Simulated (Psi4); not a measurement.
# C₄: interaction calculation (part 2 of 4)

The same run, continued: C₄; SCS-MP2/aug-cc-pVTZ, RHF (Psi4 1.11). The geometry comes from this level: GFN2-xTB.

Geometry of the input (Å):
```
C  1.2875  1.2802  -0.2539
C  0.5934  0.3390  0.0638
C  -1.2868  -1.2803  0.2547
C  -0.5942  -0.3389  -0.0646
```

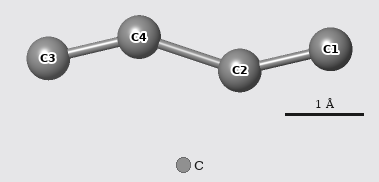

Figure 1. The structure (ball-and-stick view, seen on its broad side; atoms are numbered from 1 in the order of the input).

The program's output, continued:
```
 ==============================================================================
 ==============================================================================
 ==============================================================================

	MO spaces per irreps...

	IRREP   FC    OCC   VIR  FV
	==============================
	   A     2     4    86    0
	==============================

	Memory is   1600 MB
	Cost of iabc is     24 MB
	Cost of abcd is    416 MB
	Switching to the incore algorithm for iabc..
	Switching to the incore algorithm for abcd..

	Computing MP2 energy using SCF MOs (Canonical MP2)...
	==============================================================================
	Nuclear Repulsion Energy (a.u.)    :    15.72073061839620
	SCF Energy (a.u.)                  :   -75.40050860719619
	REF Energy (a.u.)                  :   -75.40050860719619
	Alpha-Alpha Contribution (a.u.)    :    -0.04365703398694
	Alpha-Beta Contribution (a.u.)     :    -0.26935800255579
	Beta-Beta Contribution (a.u.)      :    -0.04365703398694
	Scaled_SS Correlation Energy (a.u.):    -0.02910468932463
	Scaled_OS Correlation Energy (a.u.):    -0.32322960306695
	SCS-MP2 Total Energy (a.u.)        :   -75.75284289958778
	SOS-MP2 Total Energy (a.u.)        :   -75.72373821026314
	SCSN-MP2 Total Energy (a.u.)       :   -75.55418136683021
	SCS-MP2-VDW Total Energy (a.u.)    :   -75.78894388445454
	SOS-PI-MP2 Total Energy (a.u.)     :   -75.77760981077429
	MP2 Correlation Energy (a.u.)      :    -0.35667207052967
	MP2 Total Energy (a.u.)            :   -75.75718067772586
	==============================================================================

	total time  =          1 seconds =       0.02 minutes

    Psi4 run time: 0:00:03.55

    -----------------------------------------------------------------------
                               Psi4 1.11 release

    h
    h
    h

    -----------------------------------------------------------------------

    Memory:     1.5 GiB
    Threads:    1
                ecpint, einsums, f̶o̶r̶t̶e̶, gauxc, gcp, g̶d̶m̶a̶, geometric, g̶p̶u̶_̶d̶f̶c̶c̶,
                i̶n̶t̶e̶g̶r̶a̶t̶o̶r̶x̶x̶, i̶p̶i̶, libefp, m̶d̶i̶, m̶p̶2̶d̶, m̶r̶c̶c̶, ooo,
                o̶p̶e̶n̶f̶e̶r̶m̶i̶o̶n̶p̶s̶i̶4̶, pcmsolver, p̶s̶i̶4̶f̶o̶c̶k̶c̶i̶, p̶s̶i̶x̶a̶s̶,
                p̶y̶e̶i̶n̶s̶u̶m̶s̶, r̶e̶s̶p̶, s̶i̶m̶i̶n̶t̶, s̶n̶s̶m̶p̶2̶,
                v̶2̶r̶d̶m̶_̶c̶a̶s̶s̶c̶f̶

  //>>>>>>>>>>>>>>>>>>>>>>>>>>>>>>>>>>>//
  //      Guess SCF, STO-3G Basis      //
  //<<<<<<<<<<<<<<<<<<<<<<<<<<<<<<<<<<<//

  ==> Geometry <==

    Molecular point group: c1
    Full point group: C1

    Geometry (in Bohr), charge = 0, multiplicity = 1:

       Center              X                  Y                   Z               Mass
    ------------   -----------------  -----------------  -----------------  -----------------
         C           -2.431605091933    -2.419473050207     0.481369935938    12.000000000000
         C           -1.122799674702    -0.640428183918    -0.122114102227    12.000000000000

  Running in c1 symmetry.

  Rotational constants: A =     28.11580  B =      0.37145  C =      0.36661 [cm^-1]
  Rotational constants: A = 842890.43777  B =  11135.77371  C =  10990.57271 [MHz]
  Nuclear repulsion =   15.723424786686151

  Charge       = 0
  Multiplicity = 1
  Electrons    = 12
  Nalpha       = 6
  Nbeta        = 6

  ==> DiskJK: Disk-Based J/K Matrices <==

    J tasked:                  Yes
    K tasked:                  Yes
    wK tasked:                  No
    Memory [MiB]:             1144
    Schwarz Cutoff:          1E-12

  Minimum eigenvalue in the overlap matrix is 1.4460581896E-01.
  Reciprocal condition number of the overlap matrix is 7.4454016237E-02.
    Using symmetric orthogonalization.

  ==> Iterations <==

                        Total Energy        Delta E     RMS |[F,P]|

   @RHF iter SAD:   -73.20964131821637   -7.32096e+01   0.00000e+00
   @RHF iter   1:   -74.39974230233724   -1.19010e+00   1.22035e-02 ADIIS/DIIS
   @RHF iter   2:   -74.41821262777582   -1.84703e-02   4.66263e-03 ADIIS/DIIS
   @RHF iter   3:   -74.42121450400121   -3.00188e-03   2.69548e-04 ADIIS/DIIS
   @RHF iter   4:   -74.42122023666388   -5.73266e-06   1.26286e-05 DIIS
   @RHF iter   5:   -74.42122024647880   -9.81491e-09   1.50042e-06 DIIS
   @RHF iter   6:   -74.42122024679340   -3.14600e-10   3.54545e-08 DIIS
   @RHF iter   7:   -74.42122024679364   -2.41585e-13   3.61881e-09 DIIS
  Energy and wave function converged.

  ==> Post-Iterations <==

    Final Occupation by Irrep:
              A
    DOCC [     6 ]
    NA   [     6 ]
    NB   [     6 ]

  @RHF Final Energy:   -74.42122024679364

   => Energetics <=

    Nuclear Repulsion Energy =             15.7234247866861505
    One-Electron Energy =                -131.7265430494551310
    Two-Electron Energy =                  41.5818980159753409
    Total Energy =                        -74.4212202467936379

Computation Completed

  //>>>>>>>>>>>>>>>>>>>>>>>>>>>>>>>>>>>//
  //                SCF                //
  //<<<<<<<<<<<<<<<<<<<<<<<<<<<<<<<<<<<//

  ==> DiskJK: Disk-Based J/K Matrices <==

    J tasked:                  Yes
    K tasked:                  Yes
    wK tasked:                  No
    Memory [MiB]:             1144
    Schwarz Cutoff:          1E-12

  Minimum eigenvalue in the overlap matrix is 6.4367836674E-05.
  Reciprocal condition number of the overlap matrix is 1.2466105322E-05.
    Using symmetric orthogonalization.

  ==> Iterations <==

                        Total Energy        Delta E     RMS |[F,P]|

   @RHF iter   0:   -75.26403694458971   -7.52640e+01   5.68304e-03
   @RHF iter   1:   -75.39630856026666   -1.32272e-01   8.85327e-04 ADIIS/DIIS
   @RHF iter   2:   -75.40019549243061   -3.88693e-03   1.86776e-04 ADIIS/DIIS
   @RHF iter   3:   -75.40047531386217   -2.79821e-04   3.36895e-05 DIIS
   @RHF iter   4:   -75.40048890113965   -1.35873e-05   6.18865e-06 DIIS
   @RHF iter   5:   -75.40048934284462   -4.41705e-07   7.16606e-07 DIIS
   @RHF iter   6:   -75.40048934779952   -4.95490e-09   1.34091e-07 DIIS
   @RHF iter   7:   -75.40048934788879   -8.92726e-11   2.21584e-08 DIIS
   @RHF iter   8:   -75.40048934789475   -5.95435e-12   3.47133e-09 DIIS
  Energy and wave function converged.

  ==> Post-Iterations <==

    Final Occupation by Irrep:
              A
    DOCC [     6 ]
    NA   [     6 ]
    NB   [     6 ]

  @RHF Final Energy:   -75.40048934789475

   => Energetics <=

    Nuclear Repulsion Energy =             15.7234247866861505
    One-Electron Energy =                -131.8159090566195744
    Two-Electron Energy =                  40.6919949220386670
    Total Energy =                        -75.4004893478947622

Computation Completed

Properties will be evaluated at   0.000000,   0.000000,   0.000000 [a0]

Properties computed using the SCF density matrix

 Multipole Moments:

 ------------------------------------------------------------------------------------
     Multipole            Electronic (a.u.)      Nuclear  (a.u.)        Total (a.u.)
 ------------------------------------------------------------------------------------

 L = 1.  Multiply by 2.5417464519 to convert [e a0] to [Debye]
 Dipole X            :         21.3264286          -21.3264286           -0.0000000
 Dipole Y            :         18.3594074          -18.3594074           -0.0000000
 Dipole Z            :         -2.1555350            2.1555350            0.0000000
 Magnitude           :                                                    0.0000000

 ------------------------------------------------------------------------------------

	total time  =          1 seconds =       0.02 minutes
 MINTS: Wrapper to libmints.

   Calculation information:
      Number of threads:                 1
      Number of atoms:                   2
      Number of AO shells:              28
      Number of SO shells:              28
      Number of primitives:             60
      Number of atomic orbitals:       110
      Number of basis functions:        92

      Number of irreps:                  1
      Integral cutoff                 1.00e-12
      Number of functions per irrep: [  92 ]

 OEINTS: Overlap, kinetic, potential, dipole, and quadrupole integrals
         stored in file 35.

      Computing two-electron integrals...done
      Computed 8105241 non-zero two-electron integrals.
        Stored in file 33.

  Module OCC Options:
  ----------------------------------------------------------------------------
  ACTIVE                        => (empty)
  BASIS_RELATIVISTIC            => (empty)
  BENCH                         => (empty)
  CACHELEVEL                    => (empty)
  CCL_ENERGY                    => (empty)
  CC_MAXITER                    => (empty)
  CC_TYPE                       => (empty)
  CEPA_OS_SCALE                 => (empty)
  CEPA_SOS_SCALE                => (empty)
  CEPA_SS_SCALE                 => (empty)
  CEPA_TYPE                     => (empty)
  CI_TYPE                       => (empty)
  CUBEPROP_BASIS_FUNCTIONS      => (empty)
  CUBEPROP_FILEPATH             => (empty)
  CUBEPROP_ISOCONTOUR_THRESHOLD => (empty)
  CUBEPROP_ORBITALS             => (empty)
  CUBEPROP_TASKS                => (empty)
  CUBIC_BASIS_TOLERANCE         => (empty)
  CUBIC_BLOCK_MAX_POINTS        => (empty)
  CUBIC_GRID_OVERAGE            => (empty)
  CUBIC_GRID_SPACING            => (empty)
  CUTOFF                        => (empty)
  DDX                           => (empty)
  DEBUG                         => (empty)
  DERTYPE                       => (empty)
  DF_BASIS_CC                   => (empty)
  DIE_IF_NOT_CONVERGED          => (empty)
  DIIS_MAX_VECS                 => (empty)
  DIIS_MIN_VECS                 => (empty)
  DKH_ORDER                     => (empty)
  DOCC                          => (empty)
  DO_DIIS                       => (empty)
  DO_LEVEL_SHIFT                => (empty)
  DO_SCS                        => (empty)
  DO_SOS                        => (empty)
  E3_SCALE                      => (empty)
  EA_POLES                      => (empty)
  EKT_EA                        => (empty)
  EKT_IP                        => (empty)
  EP_EA_POLES                   => (empty)
  EP_IP_POLES                   => (empty)
  EP_MAXITER                    => (empty)
  EXTERNAL_POTENTIAL_SYMMETRY   => (empty)
  E_CONVERGENCE                 => 1e-06           !
  FREEZE_CORE                   => TRUE            !
  FREEZE_CORE_POLICY            => (empty)
  FROZEN_DOCC                   => (empty)
  FROZEN_UOCC                   => (empty)
  INTEGRAL_PACKAGE              => (empty)
  IP_POLES                      => (empty)
  LEVEL_SHIFT                   => (empty)
  LITERAL_CFOUR                 => (empty)
  LS_THC_BASIS_TOLERANCE        => (empty)
  LS_THC_DF                     => (empty)
  LS_THC_PRUNING_SCHEME         => (empty)
  LS_THC_RADIAL_POINTS          => (empty)
  LS_THC_SPHERICAL_POINTS       => (empty)
  LS_THC_S_EPSILON              => (empty)
  LS_THC_WEIGHTS_TOLERANCE      => (empty)
  MAT_NUM_COLUMN_PRINT          => (empty)
  MAX_MOGRAD_CONVERGENCE        => (empty)
  MAX_RADIAL_MOMENT             => (empty)
  MBIS_D_CONVERGENCE            => (empty)
  MBIS_MAXITER                  => (empty)
  MBIS_PRUNING_SCHEME           => (empty)
  MBIS_RADIAL_POINTS            => (empty)
  MBIS_SPHERICAL_POINTS         => (empty)
  MOGRAD_DAMPING                => (empty)
  MOLDEN_WITH_VIRTUAL           => (empty)
  MO_MAXITER                    => (empty)
  MO_READ                       => (empty)
  MO_STEP_MAX                   => (empty)
  MO_WRITE                      => (empty)
  MP2_OS_SCALE                  => (empty)
  MP2_SOS_SCALE                 => (empty)
  MP2_SOS_SCALE2                => (empty)
  MP2_SS_SCALE                  => (empty)
  MP2_TYPE                      => (empty)
  MP_TYPE                       => (empty)
  NAT_ORBS                      => (empty)
  NUM_FROZEN_DOCC               => (empty)
  NUM_FROZEN_UOCC               => (empty)
  NUM_GPUS                      => (empty)
  OCC_ORBS_PRINT                => (empty)
  OEPROP                        => (empty)
  OPT_METHOD                    => (empty)
  ORBITAL_OPTIMIZER_PACKAGE     => (empty)
  ORB_OPT                       => FALSE           !
  ORB_RESP_SOLVER               => (empty)
  ORTH_TYPE                     => (empty)
  OS_SCALE                      => (empty)
  PARENT_SYMMETRY               => (empty)
  PCG_BETA_TYPE                 => (empty)
  PCG_CONVERGENCE               => (empty)
  PCG_MAXITER                   => (empty)
  PCM                           => (empty)
  PE                            => (empty)
  PRINT                         => (empty)
  PRINT_NOONS                   => (empty)
  PROPERTIES                    => (empty)
  PROPERTIES_ORIGIN             => (empty)
  PUREAM                        => (empty)
  QC_MODULE                     => (empty)
  RAS1                          => (empty)
  RAS2                          => (empty)
  RAS3                          => (empty)
  RAS4                          => (empty)
  RELATIVISTIC                  => (empty)
  RELAXED                       => (empty)
  REMP_A                        => (empty)
  RESTRICTED_DOCC               => (empty)
  RESTRICTED_UOCC               => (empty)
  RMS_MOGRAD_CONVERGENCE        => (empty)
  R_CONVERGENCE                 => (empty)
  SCF_TYPE                      => (empty)
  SCREENING                     => (empty)
  SCS_TYPE                      => (empty)
  SOCC                          => (empty)
  SOS_TYPE                      => (empty)
  SPIN_SCALE_TYPE               => SCS             !
  SS_SCALE                      => (empty)
  SYMMETRIZE                    => (empty)
  TPDM_ABCD_TYPE                => (empty)
  WFN                           => (empty)
  WFN_TYPE                      => OMP2            !
  WRITER_FILE_LABEL             => (empty)
  ZORA_BASIS_TOLERANCE          => (empty)
  ZORA_NR_DEBUG                 => (empty)
  ZORA_PRUNING_SCHEME           => (empty)
  ZORA_RADIAL_POINTS            => (empty)
  ZORA_SPHERICAL_POINTS         => (empty)

 ==============================================================================
 ==============================================================================
 ==============================================================================

                             MP2

 ==============================================================================
 ==============================================================================
 ==============================================================================

	MO spaces per irreps...

	IRREP   FC    OCC   VIR  FV
	==============================
	   A     2     4    86    0
	==============================

	Memory is   1600 MB
	Cost of iabc is     24 MB
	Cost of abcd is    416 MB
	Switching to the incore algorithm for iabc..
	Switching to the incore algorithm for abcd..

	Computing MP2 energy using SCF MOs (Canonical MP2)...
	==============================================================================
	Nuclear Repulsion Energy (a.u.)    :    15.72342478668615
	SCF Energy (a.u.)                  :   -75.40048934789475
	REF Energy (a.u.)                  :   -75.40048934789475
	Alpha-Alpha Contribution (a.u.)    :    -0.04365389142996
	Alpha-Beta Contribution (a.u.)     :    -0.26935061191056
	Beta-Beta Contribution (a.u.)      :    -0.04365389142996
	Scaled_SS Correlation Energy (a.u.):    -0.02910259428664
	Scaled_OS Correlation Energy (a.u.):    -0.32322073429268
	SCS-MP2 Total Energy (a.u.)        :   -75.75281267647405
	SOS-MP2 Total Energy (a.u.)        :   -75.72371008218742
	SCSN-MP2 Total Energy (a.u.)       :   -75.55415104572820
	SCS-MP2-VDW Total Energy (a.u.)    :   -75.78891202257023
	SOS-PI-MP2 Total Energy (a.u.)     :   -75.77758020456953
	MP2 Correlation Energy (a.u.)      :    -0.35665839477048
	MP2 Total Energy (a.u.)            :   -75.75714774266523
	==============================================================================

	total time  =          1 seconds =       0.02 minutes

    Psi4 run time: 0:00:03.27

    -----------------------------------------------------------------------
                               Psi4 1.11 release

    h
    h
    h

    -----------------------------------------------------------------------

    Memory:     1.5 GiB
    Threads:    1
                ecpint, einsums, f̶o̶r̶t̶e̶, gauxc, gcp, g̶d̶m̶a̶, geometric, g̶p̶u̶_̶d̶f̶c̶c̶,
                i̶n̶t̶e̶g̶r̶a̶t̶o̶r̶x̶x̶, i̶p̶i̶, libefp, m̶d̶i̶, m̶p̶2̶d̶, m̶r̶c̶c̶, ooo,
                o̶p̶e̶n̶f̶e̶r̶m̶i̶o̶n̶p̶s̶i̶4̶, pcmsolver, p̶s̶i̶4̶f̶o̶c̶k̶c̶i̶, p̶s̶i̶x̶a̶s̶,
                p̶y̶e̶i̶n̶s̶u̶m̶s̶, r̶e̶s̶p̶, s̶i̶m̶i̶n̶t̶, s̶n̶s̶m̶p̶2̶,
                v̶2̶r̶d̶m̶_̶c̶a̶s̶s̶c̶f̶
```

Timing: the Psi4 run behind this (4 atoms in its input) took 91 s of wall time on one thread of Intel Xeon at 2.6 GHz (Ice Lake). The command was `psi4 -n 1 job.dat job.out`. The host was shared, so the time is rough.
